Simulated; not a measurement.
**GaFe2: one candidate of a structure search**

Aim: relax a trial structure of GaFe2 and see where it ends.

Method: DFT PBE, scalar-relativistic, plane waves, PAW.

**1. The system as given**

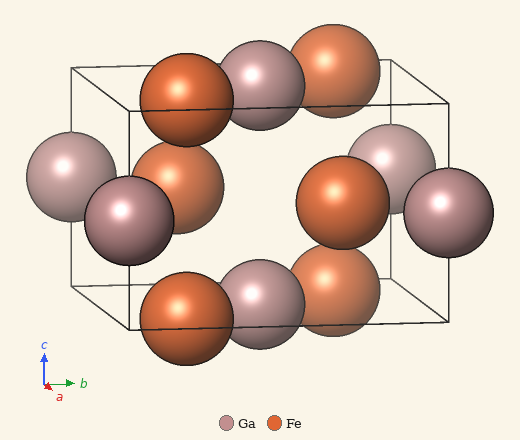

The starting structure, seen slightly off an axis (gallium pink, iron orange). Atoms on the faces are drawn again on the opposite ones.

Coordinates:

```xyz
6
Lattice="5.1177 0.0000 0.0000 0.0000 5.1177 0.0000 0.0000 0.0000 3.4832" Properties=species:S:1:pos:R:3 pbc="T T T"
Ga    2.5588    2.5588    0.0000
Ga    0.0000    0.0000    1.7416
Fe    1.1246    3.9931    0.0000
Fe    3.9931    1.1246    0.0000
Fe    1.4343    1.4343    1.7416
Fe    3.6834    3.6834    1.7416
```

The cell is invented: random cell by space group and Wyckoff sites (P4_2/mnm, No. 136). Lengths come from tabulated atomic sizes and are only a guess.

**2. The guess as it stands, on a coarse mesh**

input.yaml reads:

```yaml
crystal:
  lattice:
    - [5.11769702, 0.0, 0.0]
    - [0.0, 5.11769702, 0.0]
    - [0.0, 0.0, 3.48318421]
  atoms:
    - { symbol: Ga, position: [0.5, 0.5, 0.0] }
    - { symbol: Ga, position: [0.0, 0.0, 0.5] }
    - { symbol: Fe, position: [0.21973962, 0.78026038, 0.0], spin: 4.0 }
    - { symbol: Fe, position: [0.78026038, 0.21973962, 0.0], spin: 4.0 }
    - { symbol: Fe, position: [0.28026038, 0.28026038, 0.5], spin: 4.0 }
    - { symbol: Fe, position: [0.71973962, 0.71973962, 0.5], spin: 4.0 }
basis:
  ecutwfc: 420
kpoints:
  mp_grid: { grid: [4, 4, 6] }
hamiltonian:
  xc: pbe
scf:
  occupations: { method: gaussian, width: 0.1 }
  lower_state_search: "off"
output:
  forces: true
  stress: true
  eigenvalues: true
  populations: true
magnetization:
  spin_polarized: true
```

Started as:

```
> dft run input.yaml --threads 1 --pin off --max-ram 2560MiB --backend cpu --events-out ev --progress --plain --runs-dir out
```

Output (excerpt; [...] marks lines left out):

```text
Warning: RAYON_NUM_THREADS=1 ignored (pool sized by the plan → 1); use --threads N
[...]
Pseudopotentials: kind: paw
Pseudopotential: Ga, paw, valence charge 13, recommended cutoff 420 eV (normal), Ga.paw
Pseudopotential: Fe, paw, valence charge 16, recommended cutoff 420 eV (normal), Fe.paw
Functional definition: PBE
[...]
Crystal: 6 atoms, lattice volume = 91.227 Å³
Basis set: ecut = 420 eV, 1787 PW (Γ), exchange–correlation on 72×72×48 points (8 copies of the dense FFT grid, shifted against one another)
Bands: 64, of which v1, the nominal top of the filled ones, is band 45 counted from 1 (44 counted from 0)
Symmetry: 16 space group operations
Space group: P42/mnm (ITA 136), of the structure as read, at distance tolerance 4.5e-5 Å
Magnetic group: BNS 136.495 (UNI 1155), of the structure as read, at distance tolerance 4.5e-5 Å
k-points: 24 of 96
[...]
Starting moments: Σ|m| = 16 μB on 4 of 6 sites
[...]
SCF iter   1: F=—  HF=-25479.460804 eV  |F-HF|=—  |Δ(HF+E_count)|=         —  Δρ=9.76e-2 (↑6.55e-2 ↓9.76e-2)  dr2=2.07e0  dr2_m=5.22e0  M=10.269 μB ∫|m|=11.427 μB  β_m=0.30  ethr=2.30e-3  ⟨swp⟩=1.4  Hψ=13827  notcnv=0
[...]
spin=Collinear: Kerker preconditioning applied to the charge; magnetization (m = ρ↑ − ρ↓) channel mixes plain (no charge-response kernel on spin).
[...]
Magnetization: 8.9875 μB (49.4938 up, 40.5062 down)
Absolute magnetization: 10.1953 μB (∫|ρ↑−ρ↓|, with the PAW one-centre terms)
Spin contamination: 0.2771 ħ² per cell (⟨S²⟩ above its minimum at these occupations)
Per-site moments (μB) at R_I (Å): [(-0.04414501970732025, 0.8367105177829095), (-0.04414501970731971, 0.8367105177829095), (2.2052265210066087, 0.8367105177829095), (2.2052265210066087, 0.8367105177829095), (2.2052265210066073, 0.8367105177829097), (2.2052265210066078, 0.8367105177829095)]
Free energy (F): -25480.390196 eV
[...]
E sigma→0 (E₀):  -25480.377624 eV
Entropy (-TS):   -0.025144 eV (-4.191 meV/atom)
Fermi energy:    12.784525 eV
[...]
--- Forces (eV/Å), atoms counted from 1 ---
  atom   1  Ga    -0.00000000    -0.00000000     0.00000000
  atom   2  Ga     0.00000000    -0.00000000     0.00000000
  atom   3  Fe    -2.98830559     2.98830559     0.00000000
  atom   4  Fe     2.98830559    -2.98830559     0.00000000
  atom   5  Fe     2.98830559     2.98830559     0.00000000
  atom   6  Fe    -2.98830559    -2.98830559     0.00000000
[...]
--- Stress (GPa, compression-positive) ---
       26.144065       0.000000       0.000000
        0.000000      26.144065       0.000000
        0.000000       0.000000      -0.511335
  P = ⅓ Tr σ = 17.2589 GPa (172.589 kbar)
--- Band table (eV; the first three rows and the last of 48) ---
[...]
--- Löwdin populations: 6 sites ---
  site symbol       q [e]    m [muB]
     0     Ga     13.8919    -0.2540
     1     Ga     13.8919    -0.2540
     2     Fe     15.3961     2.4199
     3     Fe     15.3961     2.4199
     4     Fe     15.3961     2.4199
     5     Fe     15.3961     2.4199
  spilling = 0.007022 (of n_electrons = 90.000000)
```

It took 52 s on 1 thread of Intel Xeon at 2.50GHz (Skylake/Cascade Lake), shared host; peak memory 0.53 GiB.

Per atom:

```tsv
atom	moment in the atom's sphere (μB)	Löwdin electrons
Ga1	-0.04	13.89
Ga2	-0.04	13.89
Fe3	2.21	15.40
Fe4	2.21	15.40
Fe5	2.21	15.40
Fe6	2.21	15.40
```

The Löwdin counts miss 0.63 of the 90 electrons, which the atomic orbitals do not span, so they are no charges.

Read-out: pressure 17.3 GPa, largest force 4.23 eV/Å, gap on this mesh none (metal). A guess like this is first relaxed loosely on the coarse mesh.

**3. Coarse relaxation**

input.yaml, as its differences from that of step 2:

```diff
@@ -28 +28,6 @@
   spin_polarized: true
+relax:
+  adjacent_minimum: "off"
+  f_tol: 0.04
+  max_steps: 70
+  cell: { stress_tol: 0.4 }
```

Started as:

```
> dft run input.yaml --threads 1 --pin off --max-ram 2560MiB --backend cpu --events-out ev --progress --plain --runs-dir out
```

Output:

```text
Warning: RAYON_NUM_THREADS=1 ignored (pool sized by the plan → 1); use --threads N
Engine: dft, x86_64-unknown-linux-gnu
[... 4 set-up lines as earlier in the session ...]
  parameter kappa = 0.804
  parameter beta = 0.06672455060314922
  exchange = pbe_x(kappa = kappa, mu = beta*pi^2/3)
  correlation = pbe_c(beta = beta)
Crystal: 6 atoms, lattice volume = 91.227 Å³
Basis set: ecut = 420 eV, 1787 PW (Γ), exchange–correlation on 72×72×48 points (8 copies of the dense FFT grid, shifted against one another)
Bands: 64, of which v1, the nominal top of the filled ones, is band 45 counted from 1 (44 counted from 0)
[... 2 set-up lines as earlier in the session ...]
Magnetic group: BNS 136.495 (UNI 1155), of the structure as read, at distance tolerance 4.5e-5 Å
k-points: 24 of 96
Non-local potential: Ga, projectors of the file, l = 0: 2, l = 1: 2, l = 2: 3, l = 3: 1
Non-local potential: Fe, projectors of the file, l = 0: 3, l = 1: 2, l = 2: 3, l = 3: 1
PAW form: soft (Blöchl's): semilocal exchange-correlation on the pseudo side does not see the compensation charge
PAW one-centre angular grid: Ga, 590 points (default); XC on 64 Gauss nodes
PAW one-centre angular grid: Fe, 590 points (default); XC on 64 Gauss nodes
Initial density: superposition of atomic densities (chi_scale 0.1, normalization cell)
Starting moments: Σ|m| = 16 μB on 4 of 6 sites
Initial wavefunctions: pseudopotential atomic-orbital guess
Functional: x = pbe(κ = 0.804, μ = 0.2195149727645171), c = pbe(β = 0.06672455060314922)
iter 1 solved again at ethr=2.30e-3 eV; its pass at ethr=3.10e-3 eV (dr2=2.07e0 eV) is discarded
SCF iter   1: F=—  HF=-25479.460798 eV  |F-HF|=—  |Δ(HF+E_count)|=         —  Δρ=9.76e-2 (↑6.55e-2 ↓9.76e-2)  dr2=2.07e0  dr2_m=5.22e0  M=10.269 μB ∫|m|=11.427 μB  β_m=0.30  ethr=2.30e-3  ⟨swp⟩=1.4  Hψ=13827  notcnv=0
Mixer restart at iter 1: flushing history
preconditioner: auto → Kerker (q_TF=auto, 2.722 Å⁻¹)  [metal: Δε(μ)=0.005 eV  Ē_g=12.388 eV  σ=0.100 eV  W_gap=0.03  n_scr=30 (ndim 8)  ℏωp=29.6 eV  f_vac=0.000  D(μ)=5.41/eV (n_scr^D=46)]
spin=Collinear: Kerker preconditioning applied to the charge; magnetization (m = ρ↑ − ρ↓) channel mixes plain (no charge-response kernel on spin).
spin-set hold released at iteration 1 (the charge has settled, or the pull on large starting moments outlasts its swing): the magnetisation degrees of freedom join the quasi-Newton model from the next iteration; the mixer history was flushed
SCF iter   2: F=—  HF=-25479.713793 eV  |F-HF|=—  |Δ(HF+E_count)|=   2.53e-1  Δρ=6.21e-2 (↑6.06e-2 ↓6.21e-2)  dr2=7.08e-1  dr2_m=2.93e0  M=10.125 μB ∫|m|=11.347 μB  β_m=0.64  ethr=2.30e-3  ⟨swp⟩=2.4  Hψ=4440  notcnv=0
SCF iter   3: F=—  HF=-25480.979867 eV  |F-HF|=—  |Δ(HF+E_count)|=    1.27e0  Δρ=5.81e-2 (↑1.59e-2 ↓5.81e-2)  dr2=3.44e0  dr2_m=4.83e-1  M=8.964 μB ∫|m|=10.332 μB  β_m=0.54  ethr=7.87e-4  ⟨swp⟩=2.9  Hψ=6395  notcnv=0  defer=398
SCF iter   4: F=—  HF=-25480.388698 eV  |F-HF|=—  |Δ(HF+E_count)|=   5.91e-1  Δρ=4.61e-3 (↑4.61e-3 ↓4.20e-3)  dr2=2.32e-2  dr2_m=8.96e-3  M=8.989 μB ∫|m|=10.318 μB  β_m=0.72  ethr=7.87e-4  ⟨swp⟩=3.0  Hψ=5620  notcnv=0  defer=415
SCF iter   5: F=—  HF=-25480.393714 eV  |F-HF|=—  |Δ(HF+E_count)|=   5.02e-3  Δρ=2.42e-3 (↑1.87e-3 ↓2.42e-3)  dr2=1.25e-2  dr2_m=6.46e-4  M=8.973 μB ∫|m|=10.228 μB  β_m=0.68  ethr=2.58e-5  ⟨swp⟩=2.0  Hψ=5236  notcnv=0  defer=412
SCF iter   6: F=—  HF=-25480.390339 eV  |F-HF|=—  |Δ(HF+E_count)|=   3.38e-3  Δρ=6.82e-4 (↑6.29e-4 ↓6.82e-4)  dr2=1.75e-3  dr2_m=1.06e-4  M=8.982 μB ∫|m|=10.212 μB  β_m=0.76  ethr=1.39e-5  ⟨swp⟩=2.0  Hψ=3642  notcnv=0  defer=412
SCF iter   7: F=—  HF=-25480.390227 eV  |F-HF|=—  |Δ(HF+E_count)|=   1.12e-4  Δρ=3.42e-4 (↑3.06e-4 ↓3.42e-4)  dr2=4.64e-4  dr2_m=8.97e-6  M=8.988 μB ∫|m|=10.207 μB  β_m=0.88  ethr=1.95e-6  ⟨swp⟩=2.0  Hψ=3723  notcnv=0  defer=412
SCF iter   8: F=—  HF=-25480.390195 eV  |F-HF|=—  |Δ(HF+E_count)|=   3.20e-5  Δρ=1.42e-4 (↑1.42e-4 ↓1.16e-4)  dr2=2.35e-5  dr2_m=8.82e-6  M=8.987 μB ∫|m|=10.204 μB  β_m=0.94  ethr=5.15e-7  ⟨swp⟩=2.0  Hψ=3972  notcnv=0  defer=412
SCF iter   9: F=—  HF=-25480.390197 eV  |F-HF|=—  |Δ(HF+E_count)|=   1.98e-6  Δρ=6.45e-5 (↑6.45e-5 ↓5.60e-5)  dr2=1.02e-5  dr2_m=1.32e-7  M=8.987 μB ∫|m|=10.206 μB  β_m=0.97  ethr=2.61e-8  ⟨swp⟩=2.0  Hψ=3460  notcnv=0  defer=412
SCF iter  10: F=—  HF=-25480.390196 eV  |F-HF|=—  |Δ(HF+E_count)|=   7.21e-7  Δρ=1.61e-5 (↑1.19e-5 ↓1.61e-5)  dr2=5.29e-7  dr2_m=1.81e-8  M=8.988 μB ∫|m|=10.207 μB  β_m=0.99  ethr=1.14e-8  ⟨swp⟩=2.0  Hψ=3343  notcnv=0  defer=412
iter 11 did not close the SCF: its close was put off until two iterations running show no level that it waits for move by more than its bar (scf_convergence_deferred on its scf_iter line)
SCF iter  11: F=-25480.390196 eV  HF=-25480.390196 eV  |F-HF|=6.14e-8  |Δ(HF+E_count)|=   1.82e-8  Δρ=6.16e-6 (↑4.09e-6 ↓6.16e-6)  dr2=8.48e-8  dr2_m=1.89e-9  M=8.988 μB ∫|m|=10.207 μB  β_m=0.99  ethr=1.11e-10  ⟨swp⟩=9.2  Hψ=13918  notcnv=0
iter 12 did not close the SCF: its close was put off until two iterations running show no level that it waits for move by more than its bar (scf_convergence_deferred on its scf_iter line)
SCF iter  12: F=-25480.390196 eV  HF=-25480.390196 eV  |F-HF|=5.28e-9  |Δ(HF+E_count)|=   9.18e-9  Δρ=2.42e-6 (↑1.95e-6 ↓2.42e-6)  dr2=9.09e-9  dr2_m=3.05e-10  M=8.988 μB ∫|m|=10.207 μB  β_m=0.94  ethr=9.42e-11  ⟨swp⟩=3.0  Hψ=9157  notcnv=0
SCF iter  13: F=-25480.390196 eV  HF=-25480.390196 eV  |F-HF|=2.18e-11  |Δ(HF+E_count)|=  3.49e-10  Δρ=5.81e-7 (↑4.20e-7 ↓5.81e-7)  dr2=6.40e-10  dr2_m=3.28e-11  M=8.988 μB ∫|m|=10.207 μB  ethr=1.01e-11  ⟨swp⟩=2.0  Hψ=8091  notcnv=0
SCF 1 converged in 13 iterations: F = -25480.390196 eV  dr2 = 6.40e-10
relax step   1: F+E_penalty+E_count = -25480.39019621 eV  Δ(F+E_penalty+E_count) = +0.000e0 eV  max|allowed force component| = 2.988e0 eV/Å  Δτ_max = 0.0000 Å  P = +17.259 GPa  Ω = 91.227 Å³  (13 SCF iters, dr2 threshold 1.00e-7 eV, accepted)
[... from here on, the SCF cycles and remarks between the steps are left out ...]
relax step   2: F+E_penalty+E_count = -25482.14550808 eV  Δ(F+E_penalty+E_count) = -1.755e0 eV  max|allowed force component| = 5.523e-1 eV/Å  Δτ_max = 0.1363 Å  P = +2.324 GPa  Ω = 100.340 Å³  energy of the carried Pulay correction = -4.741e-3 eV  (11 SCF iters, dr2 threshold 6.00e-7 eV, accepted)
relax step   3: F+E_penalty+E_count = -25482.39573301 eV  Δ(F+E_penalty+E_count) = -2.502e-1 eV  max|allowed force component| = 2.444e-1 eV/Å  Δτ_max = 0.0802 Å  P = +0.549 GPa  Ω = 101.758 Å³  energy of the carried Pulay correction = -5.439e-3 eV  (9 SCF iters, dr2 threshold 6.00e-7 eV, accepted)
relax step   4: F+E_penalty+E_count = -25482.64857365 eV  Δ(F+E_penalty+E_count) = -2.528e-1 eV  max|allowed force component| = 1.976e-1 eV/Å  Δτ_max = 0.0741 Å  P = -0.068 GPa  Ω = 101.742 Å³  energy of the carried Pulay correction = -5.431e-3 eV  (9 SCF iters, dr2 threshold 6.00e-7 eV, accepted)
relax step   5: F+E_penalty+E_count = -25482.90148242 eV  Δ(F+E_penalty+E_count) = -2.529e-1 eV  max|allowed force component| = 2.805e-2 eV/Å  Δτ_max = 0.0729 Å  P = -0.277 GPa  Ω = 100.830 Å³  energy of the carried Pulay correction = -4.983e-3 eV  (10 SCF iters, dr2 threshold 6.00e-7 eV, accepted)
relax step   6: F+E_penalty+E_count = -25482.82816654 eV  Δ(F+E_penalty+E_count) = +7.332e-2 eV  max|allowed force component| = 5.379e-1 eV/Å  Δτ_max = 0.0605 Å  P = -0.292 GPa  Ω = 99.143 Å³  energy of the carried Pulay correction = -4.144e-3 eV  (9 SCF iters, dr2 threshold 6.00e-7 eV, rejected (line search))
relax step   7: F+E_penalty+E_count = -25482.93062004 eV  Δ(F+E_penalty+E_count) = -2.914e-2 eV  max|allowed force component| = 2.468e-2 eV/Å  Δτ_max = 0.0151 Å  P = -0.157 GPa  Ω = 99.827 Å³  energy of the carried Pulay correction = -4.486e-3 eV  (12 SCF iters, accepted)
relax step   8: F+E_penalty+E_count = -25483.08781741 eV  Δ(F+E_penalty+E_count) = -1.572e-1 eV  max|allowed force component| = 8.922e-3 eV/Å  Δτ_max = 0.0000 Å  P = +2.196 GPa  Ω = 99.827 Å³  stress off target by 6.39e0 GPa  SCF on the basis re-selected at this cell (its energy is not comparable with the rows above)  (8 SCF iters)
relax step   9: F+E_penalty+E_count = -25483.14048245 eV  Δ(F+E_penalty+E_count) = -5.267e-2 eV  max|allowed force component| = 5.227e-2 eV/Å  Δτ_max = 0.0078 Å  P = +0.155 GPa  Ω = 101.745 Å³  energy of the carried Pulay correction = -8.498e-4 eV  (8 SCF iters, dr2 threshold 6.00e-7 eV, accepted)
relax step  10: F+E_penalty+E_count = -25483.14875220 eV  Δ(F+E_penalty+E_count) = -8.270e-3 eV  max|allowed force component| = 8.046e-3 eV/Å  Δτ_max = 0.0078 Å  P = +0.053 GPa  Ω = 101.728 Å³  energy of the carried Pulay correction = -8.267e-4 eV  (7 SCF iters, dr2 threshold 6.00e-7 eV, accepted)
relax step  11: F+E_penalty+E_count = -25483.14953588 eV  Δ(F+E_penalty+E_count) = -7.837e-4 eV  max|allowed force component| = 8.287e-3 eV/Å  Δτ_max = 0.0000 Å  P = +0.039 GPa  Ω = 101.728 Å³  stress off target by 2.52e-1 GPa  SCF on the basis re-selected at this cell (its energy is not comparable with the rows above)  (7 SCF iters)
basis re-selected at this cell: Δ(F+E_penalty+E_count) = -7.837e-4 eV, ΔP = -0.014 GPa vs the last step (what re-selecting the basis moved, of the pressure what is left beyond the Pulay correction that the steps carried, after the strain that the cell walked since its last selection, with what the two solves' SCF thresholds leave and, on support functions, any second-order correction that the steps lacked; it is no measure of the basis error at this ecutwfc). This SCF's stress stands 2.52e-1 GPa from its target on what of the cell is left free (relax.cell.stress_tol is 4.00e-1 GPa) and its largest allowed force component is 8.29e-3 eV/Å (relax.f_tol is 4.00e-2 eV/Å): within both
SCF converged after 7 iterations
Magnetization: 10.0260 μB (50.0130 up, 39.9870 down)
Absolute magnetization: 11.3941 μB (∫|ρ↑−ρ↓|, with the PAW one-centre terms)
Spin contamination: 0.4128 ħ² per cell (⟨S²⟩ above its minimum at these occupations)
Per-site moments (μB) at R_I (Å): [(-0.07184823452564944, 0.9527467529375365), (-0.07184823452564966, 0.9527467529375371), (2.5540303110154134, 0.940751371998238), (2.5540303110154134, 0.940751371998238), (2.554030311015415, 0.9407513719982371), (2.5540303110154152, 0.9407513719982371)]
Free energy (F): -25483.149536 eV
Harris-Foulkes:  -25483.149536 eV  (|F-HF|=5.57e-10)
Internal energy: -25483.130035 eV  (E = F + TS)
E sigma→0 (E₀):  -25483.139786 eV
Entropy (-TS):   -0.019501 eV (-3.250 meV/atom)
Fermi energy:    11.161360 eV
--- Per-component energies (eV) ---
  E_band       = -1356.693273
  E_kinetic    = 1622.229977
  E_local      = -14743.422277  (includes V_loc(G=0)·N_el)
  E_nonlocal   = 1739.813044
  E_hartree    = 6381.439861
  E_xc         = -602.857615
  E_vxc        = -713.389220  (∫ρ·V_xc dr)
  E_paw        = -9447.614316  (= ΣΔE_a)
  E_vpaw       = -2024.814087  (= ΣTr[D̂ρ^β])
  E_aug_tail   = 0.003044  (compensation charges beyond the density's cutoff)
  E_ewald      = -10432.721753
  E_smearing   = -0.019501  (= −TS)
  E_closure    = -0.000000  (closes the sum)
  Σ components = -25483.149536   (vs F -25483.149536, Δ=0.00e0)
--- Forces (eV/Å), atoms counted from 1 ---
  atom   1  Ga    -0.00000000     0.00000000    -0.00000000
  atom   2  Ga    -0.00000000     0.00000000    -0.00000000
  atom   3  Fe    -0.00828723     0.00828723     0.00000000
  atom   4  Fe     0.00828723    -0.00828723    -0.00000000
  atom   5  Fe     0.00828723     0.00828723     0.00000000
  atom   6  Fe    -0.00828723    -0.00828723    -0.00000000
  max |Σ_I F_I| component: 5.20e-18 eV/Å
--- Stress (GPa, compression-positive) ---
       -0.067515       0.000000       0.000000
        0.000000      -0.067515       0.000000
        0.000000       0.000000       0.252256
  P = ⅓ Tr σ = 0.0391 GPa (0.391 kbar)
--- Band table (eV; the first three rows and the last of 48) ---
  k-point 0 ↑: bands = ["-77.3234", "-77.3217", "-77.2817", "-77.2817", "-43.4570", "-43.4570", "-43.4335", "-43.4328", "-43.4250", "-43.4245", "-43.4014", "-43.3895", "-43.3630", "-43.3630", "-43.1466", "-43.1466", "-3.4176", "-3.3727", "-3.2837", "-3.2837", "-3.2759", "-3.2579", "-3.2545", "-3.2418", "-3.2401", "-3.2401", "2.1002", "5.0301", "6.8086", "7.0932", "7.0932", "7.9328", "8.0537", "8.1746", "8.5444", "8.6334", "8.6334", "8.7551", "8.7892", "8.7892", "8.8418", "9.0301", "9.0301", "9.0620", "9.3901", "9.4415", "9.5108", "9.5108", "10.6039", "11.0425", "11.0425", "12.7911", "14.4765", "15.7586", "15.7586", "16.2448", "16.9160", "18.2629", "18.3971", "18.7520", "18.7520", "19.7149", "19.7149", "20.1833"]
[... 3 lines left out ...]
--- Relaxed structure (9 steps of the walk, 8 accepted, 2 SCFs on fresh bases) ---
  F+E_penalty+E_count = -25483.14953588 eV   max|allowed force component| = 8.287e-3 eV/Å   (the final SCF, on the basis selected at the relaxed cell)
  cell:  # Å, volume = 101.7276 Å³
    - [4.879028009846533, -6.568423048836689e-33, 0.0]
    - [-3.0652640894571216e-33, 4.879028009846533, 0.0]
    - [0.0, 0.0, 4.273386677325686]
  atoms:
    - { symbol: Ga, position: [0.49999999999999994, 0.49999999999999994, 0.0] }
    - { symbol: Ga, position: [-2.4857480700365085e-18, 1.1298854863802292e-18, 0.5] }
    - { symbol: Fe, position: [0.16526184716424652, 0.8347381528357533, 0.0] }
    - { symbol: Fe, position: [0.8347381528357533, 0.16526184716424652, 0.0] }
    - { symbol: Fe, position: [0.3347381528357535, 0.33473815283575353, 0.5] }
    - { symbol: Fe, position: [0.6652618471642465, 0.6652618471642464, 0.5] }
--- Löwdin populations: 6 sites ---
  site symbol       q [e]    m [muB]
     0     Ga     14.0042    -0.3113
     1     Ga     14.0042    -0.3113
     2     Fe     15.3590     2.7104
     3     Fe     15.3590     2.7104
     4     Fe     15.3590     2.7104
     5     Fe     15.3590     2.7104
  spilling = 0.006173 (of n_electrons = 90.000000)
```

Wall time 8.1 min (1 thread of Intel Xeon at 2.50GHz (Skylake/Cascade Lake), shared host); peak memory 0.58 GiB.

The steps of the relaxation:

```
step  E - E(step 1) (eV/cell)  largest force component (eV/Å)  pressure (GPa)  volume (Å³)
   1                   0.0000                          2.9883           17.26        91.23
   2                  -1.7553                          0.5523            2.32       100.34
   3                  -2.0055                          0.2444            0.55       101.76
   4                  -2.2584                          0.1976           -0.07       101.74
   5                  -2.5113                          0.0280           -0.28       100.83
   6                  -2.4380                          0.5379           -0.29        99.14
   7                  -2.5404                          0.0247           -0.16        99.83
   8                  -2.6976                          0.0089            2.20        99.83
   9                  -2.7503                          0.0523            0.15       101.75
  10                  -2.7586                          0.0080            0.05       101.73
  11                  -2.7593                          0.0083            0.04       101.73
```

Step 1 is the start. Steps 8, 11 each repeat the geometry before them on a plane-wave basis chosen anew, so the energy can jump there without any move. Step 6 was tried and not accepted.

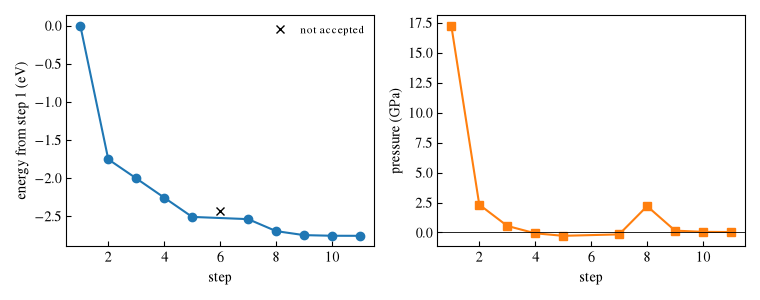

Energy and pressure along the relaxation.

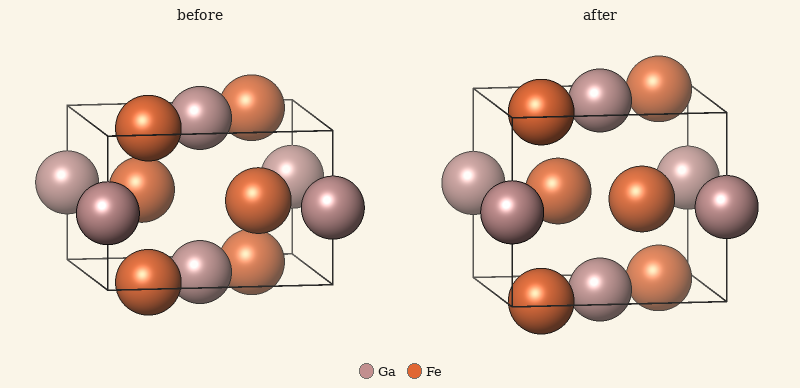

The structure before (left) and after (right) the relaxation, drawn at the same scale.

|  | before | after | change |
| --- | --- | --- | --- |
| a (Å) | 5.118 | 4.879 | -4.7 % |
| b (Å) | 5.118 | 4.879 | -4.7 % |
| c (Å) | 3.483 | 4.273 | +22.7 % |
| volume (Å³/atom) | 15.20 | 16.95 | +11.5 % |
| shortest distance (Å) | 2.028 | 2.281 | +12.4 % |
| space group (0.01 Å) | P4_2/mnm | P4_2/mnm | same |

Forces and stress were held to the start's 16 operations: a distortion of lower symmetry was not tested.

Per atom:

```tsv
atom	moment in the atom's sphere (μB)	Löwdin electrons
Ga1	-0.07	14.00
Ga2	-0.07	14.00
Fe3	2.55	15.36
Fe4	2.55	15.36
Fe5	2.55	15.36
Fe6	2.55	15.36
```

The Löwdin counts miss 0.56 of the 90 electrons, which the atomic orbitals do not span, so they are no charges.

[end of part 1 of 2]
